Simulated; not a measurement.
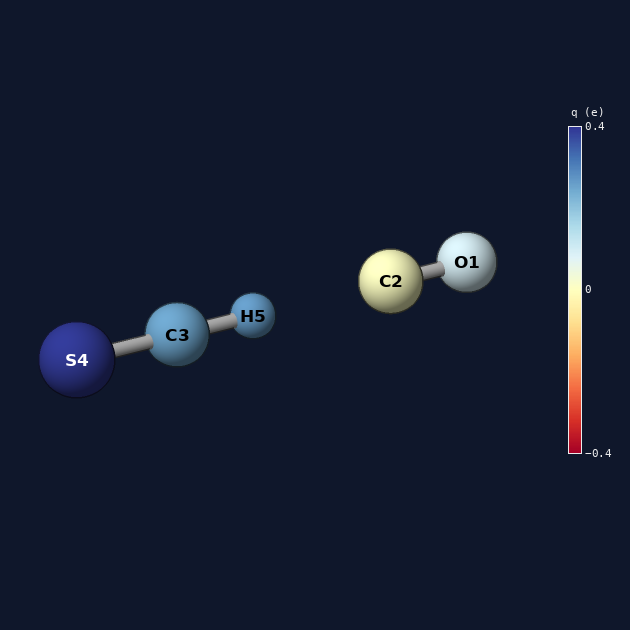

Atoms are coloured by their Mulliken charges. State: charge +1, singlet. The computed structure is the end point of a PBE0-D4/def2-TZVP optimisation. No frequency run is at hand to confirm it as a minimum. Level of theory: RKS PBE0-D4/def2-TZVP.

List the Mulliken charges.

| atom | value (e) |
| --- | --- |
| O1 | 0.09 |
| C2 | 0.01 |
| C3 | 0.25 |
| S4 | 0.39 |
| H5 | 0.26 |

Mulliken values depend strongly on the basis set and can even reverse the polarity of a bond.

The PBE0-D4/def2-TZVP run behind this (5 atoms in its input) took 15 s of wall time on 2 threads of Arm Neoverse V1. The host was shared, and the program was a development build.
